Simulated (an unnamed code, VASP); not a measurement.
## SnI2 in two plane-wave programs

Aim: how closely do two programs agree when they are given the same cell, functional and k mesh? The cell is generated by rule, not measured, and may not be a known phase. The cell comes out of the VASP series on this material, whose earlier steps may have relaxed, scaled or displaced it; both programs get it as it stands.

Method: plane waves, with VASP 6.6.1 beside it; band structure at HSE06, in the unnamed code.

The structure was built from a prototype and need not be the compound's stable phase.

**1. The structure**

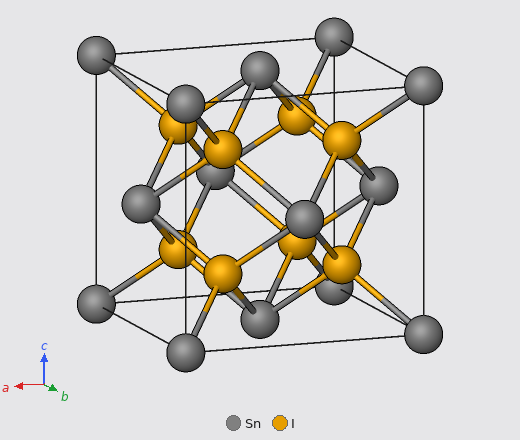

Start, viewed from a free direction; tin grey, iodine orange. This picture shows the conventional cell, with its axes. Some periodic images of atoms are drawn too.

As a file:

```xyz
3
Lattice="0.0000 3.7828 3.7828 3.7828 0.0000 3.7828 3.7828 3.7828 0.0000" Properties=species:S:1:pos:R:3 pbc="T T T"
Sn    0.0000    0.0000    0.0000
I     1.8914    1.8914    1.8914
I     5.6742    5.6742    5.6742
```

**2. VASP: band structure, HSE06**

The same path points are solved in both programs, so levels can be compared one by one.

Lines of VASP's logs that name or quote its potential files are left out.

The input, INCAR:

```
SYSTEM = SnI2
PREC = Accurate
ENCUT = 400
EDIFF = 1E-06
NELM = 100
ISMEAR = 0
SIGMA = 0.02
LREAL = .FALSE.
ALGO = Normal
LHFCALC = .TRUE.
AEXX = 0.25
GGA = PE
HFSCREEN = 0.2
LASPH = .TRUE.
NBANDS = 20
PRECFOCK = Fast
LORBIT = 11
LWAVE = .FALSE.
LCHARG = .FALSE.
KPAR = 4
ISIF = 2
```

The input, POSCAR:

```
SnI2
1.0
    0.0000000000      3.7828000000      3.7828000000
    3.7828000000      0.0000000000      3.7828000000
    3.7828000000      3.7828000000      0.0000000000
Sn I
1 2
Direct
    0.0000000000      0.0000000000      0.0000000000
    0.2500000000      0.2500000000      0.2500000000
    0.7500000000      0.7500000000      0.7500000000
```

The input, KPOINTS:

```
Automatic mesh
0
Gamma
4 4 4
0 0 0
```

The input, KPOINTS_OPT:

```
Line mode
8
Line-mode
Reciprocal
  0.00000000   0.00000000   0.00000000 GAMMA
  0.50000000   0.00000000   0.50000000 X

  0.50000000   0.00000000   0.50000000 X
  0.50000000   0.25000000   0.75000000 W

  0.50000000   0.25000000   0.75000000 W
  0.37500000   0.37500000   0.75000000 K

  0.37500000   0.37500000   0.75000000 K
  0.00000000   0.00000000   0.00000000 GAMMA

  0.00000000   0.00000000   0.00000000 GAMMA
  0.50000000   0.50000000   0.50000000 L

  0.50000000   0.50000000   0.50000000 L
  0.62500000   0.25000000   0.62500000 U

  0.62500000   0.25000000   0.62500000 U
  0.50000000   0.25000000   0.75000000 W

  0.50000000   0.25000000   0.75000000 W
  0.50000000   0.50000000   0.50000000 L

  0.50000000   0.50000000   0.50000000 L
  0.37500000   0.37500000   0.75000000 K

  0.62500000   0.25000000   0.62500000 U
  0.50000000   0.00000000   0.50000000 X
```

The projector-augmented-wave data sets are Sn_d and I (PBE family, release 64).

Started as:

```console
$ mpirun -np 4 vasp_std
```

Numbers of over 12 decimals in the logs are rounded to 6 here.

Log:

```text
[banner, memory and clock lines left out]
running    4 mpi-ranks, on    1 nodes
 distrk:  each k-point on    1 cores,    4 groups
 distr:  one band on    1 cores,    1 groups

 POSCAR found type information on POSCAR SnI
 POSCAR found :  2 types and       3 ions
 LDA part: xc-table for (Slater+PW92), standard interpolation
 found WAVECAR, reading the header
 POSCAR, INCAR and KPOINTS ok, starting setup
 FFT: planning ... GRIDC
 FFT: planning ... GRID_SOFT
 FFT: planning ... GRID
 reading WAVECAR
 the WAVECAR file was read successfully
 initial charge from wavefunction
 entering main loop
       N       E                     dE             d eps       ncg     rms          rms(c)
DAV:   1    -0.970398484789E+01   -0.97040E+01   -0.92396E-01   328   0.702E+00    0.485E+00
DAV:   2    -0.971002549413E+01   -0.60406E-02   -0.46971E-02   328   0.133E+00    0.300E+00
DAV:   3    -0.970644856166E+01    0.35769E-02   -0.60475E-03   400   0.417E-01    0.178E+00
DAV:   4    -0.970566194782E+01    0.78661E-03   -0.19668E-03   336   0.222E-01    0.107E+00
DAV:   5    -0.970548111046E+01    0.18084E-03   -0.35218E-04   364   0.112E-01    0.639E-01
DAV:   6    -0.970541208203E+01    0.69028E-04   -0.57525E-05   356   0.544E-02    0.373E-01
DAV:   7    -0.970538890098E+01    0.23181E-04   -0.17467E-05   376   0.287E-02    0.211E-01
DAV:   8    -0.970538232378E+01    0.65772E-05   -0.58458E-06   380   0.155E-02    0.117E-01
DAV:   9    -0.970538115655E+01    0.11672E-05   -0.18288E-06   288   0.865E-03    0.662E-02
DAV:  10    -0.970538104613E+01    0.11043E-06   -0.66616E-07   172   0.556E-03
   1 F= -.97053810E+01 E0= -.97053810E+01  d E =-.308777E-28
 Start KPOINTS_OPT (optional k-point list driver)
k-point batch [1-8\80]
       N       E                     dE             ncg
DAV:   1     0.114254145867E+03   -0.25529E+04      344
DAV:   2    -0.151347665217E+04   -0.16277E+04      360
DAV:   3    -0.171807627107E+04   -0.20460E+03      364
DAV:   4    -0.172873411509E+04   -0.10658E+02      348
DAV:   5    -0.172910478529E+04   -0.37067E+00      392
DAV:   6    -0.172911902650E+04   -0.14241E-01      404
DAV:   7    -0.172911933481E+04   -0.30831E-03      424
DAV:   8    -0.172911934174E+04   -0.69352E-05      352
DAV:   9    -0.172911934199E+04   -0.25174E-06      212
[...]
k-point batch [73-80\80]
       N       E                     dE             ncg
DAV:   1     0.178153469377E+03   -0.51130E+04      320
DAV:   2    -0.148709502678E+04   -0.16652E+04      344
DAV:   3    -0.171188351265E+04   -0.22479E+03      372
DAV:   4    -0.172746788343E+04   -0.15584E+02      376
DAV:   5    -0.172796701127E+04   -0.49913E+00      444
DAV:   6    -0.172797602474E+04   -0.90135E-02      396
DAV:   7    -0.172797628144E+04   -0.25670E-03      456
DAV:   8    -0.172797628489E+04   -0.34463E-05      324
DAV:   9    -0.172797628498E+04   -0.97401E-07      224
```

OUTCAR, selected parts (step 2):

```text
ion  position               nearest neighbor table
   1  0.000  0.000  0.000-   3 3.28   3 3.28   3 3.28   2 3.28   3 3.28   2 3.28   2 3.28   2 3.28

  LATTYP: Found a face centered cubic cell.
 ALAT       =     7.5656000000

 Subroutine GETGRP returns: Found 48 space group operations
 (whereof 48 operations were pure point group operations)

The static configuration has the point symmetry O_h .

 Found      8 irreducible k-points:

   k-points           NKPTS =      8   k-points in BZ     NKDIM =     64   number of bands    NBANDS=     20

   dimension x,y,z NGX =    36 NGY =   36 NGZ =   36
   dimension x,y,z NGXF=    72 NGYF=   72 NGZF=   72

   ENCUT  =  400.0 eV  29.40 Ry    5.42 a.u.   8.72  8.72  8.72*2*pi/ulx,y,z

   NELECT =      28.0000    total number of electrons

 k-points in reciprocal lattice and weights: Automatic mesh
   0.00000000  0.00000000  0.00000000       0.016
   0.25000000  0.00000000  0.00000000       0.125
   0.50000000  0.00000000  0.00000000       0.062
   0.25000000  0.25000000  0.00000000       0.094
   0.50000000  0.25000000  0.00000000       0.375
  -0.25000000  0.25000000  0.00000000       0.188
   0.50000000  0.50000000  0.00000000       0.047
  -0.25000000  0.50000000  0.25000000       0.094

  exchange ACFDT corr.  =         0.00000000  see jH, gK, PRB 81, 115126

 average (electrostatic) potential at core
       1 -96.6260       2 -87.2554       3 -87.2554

 E-fermi :   4.0254

 k-point     1 :       0.0000    0.0000    0.0000
  band No.  band energies     occupation
    ...
     10       0.8203      2.00000
     11       0.8203      2.00000
     12       2.1971      2.00000
     13       2.1971      2.00000
     14       2.1971      2.00000
     15       6.1854      0.00000
     16       6.1854      0.00000
     17       6.1854      0.00000
     18      10.0569      0.00000
     19      10.0569      0.00000
    ...

 k-point     2 :       0.2500    0.0000    0.0000
  band No.  band energies     occupation
    ...
     10       0.7600      2.00000
     11       0.7663      2.00000
     12       1.9040      2.00000
     13       1.9040      2.00000
     14       3.4283      2.00000
     15       6.7924      0.00000
     16       6.7924      0.00000
     17       6.9377      0.00000
     18      11.1612      0.00000
     19      11.1612      0.00000
    ...

 k-point     3 :       0.5000    0.0000    0.0000
  band No.  band energies     occupation
    ...
     10       0.7515      2.00000
     11       0.9674      2.00000
     12       1.5771      2.00000
     13       1.5771      2.00000
     14       3.8299      2.00000
     15       7.7214      0.00000
     16       7.7214      0.00000
     17       8.7216      0.00000
     18      10.8761      0.00000
     19      11.5957      0.00000
    ...

  Total        2.1646384      2.1646384      2.1646384     -0.0000000     -0.0000000      0.0000000
  in kB       32.0350799     32.0350799     32.0350799     -0.0000000     -0.0000000      0.0000000
  external PRESSURE =      32.0350799 kB  Pullay stress =       0.0000000 kB

  energy-cutoff  :      400.00
  volume of cell :      108.26
      direct lattice vectors                 reciprocal lattice vectors
     0.000000000  3.782800000  3.782800000    -0.132177223  0.132177223  0.132177223
     3.782800000  0.000000000  3.782800000     0.132177223 -0.132177223  0.132177223
     3.782800000  3.782800000  0.000000000     0.132177223  0.132177223 -0.132177223

 POSITION                                       TOTAL-FORCE (eV/Angst)
 -----------------------------------------------------------------------------------
      0.00000      0.00000      0.00000         0.000000      0.000000      0.000000
      1.89140      1.89140      1.89140        -0.000000     -0.000000     -0.000000
      5.67420      5.67420      5.67420         0.000000      0.000000      0.000000
 -----------------------------------------------------------------------------------
    total drift:                               -0.000000     -0.000001     -0.000002

  FREE ENERGIE OF THE ION-ELECTRON SYSTEM (eV)
  ---------------------------------------------------
  free  energy   TOTEN  =        -9.7053810461 eV

  energy  without entropy=       -9.7053810461  energy(sigma->0) =       -9.70538105

 total charge
# of ion       s       p       d       tot
------------------------------------------
    1        1.489   0.497   9.984  11.971
    2        1.517   2.864   0.018   4.398
    3        1.517   2.864   0.018   4.398
--------------------------------------------------
tot          4.523   6.225  10.019  20.767

[... 3 further parts left out ...]
```

The run ends at a pressure of 3.20 GPa.

[end of part 1 of 2]

[Lines on the potential files, build, host, timing and source positions are cut from VASP's logs without a mark.]

[Logs are printed without paths, hosts, clocks, repeated set-up lines and the standing remarks that a program may print on its own settings, such as how far it seeks lower states.]

[Hosts, paths, dates, database ids (printed as entryN), source tags and the programs' standing remarks are cut or masked in the printed files.]
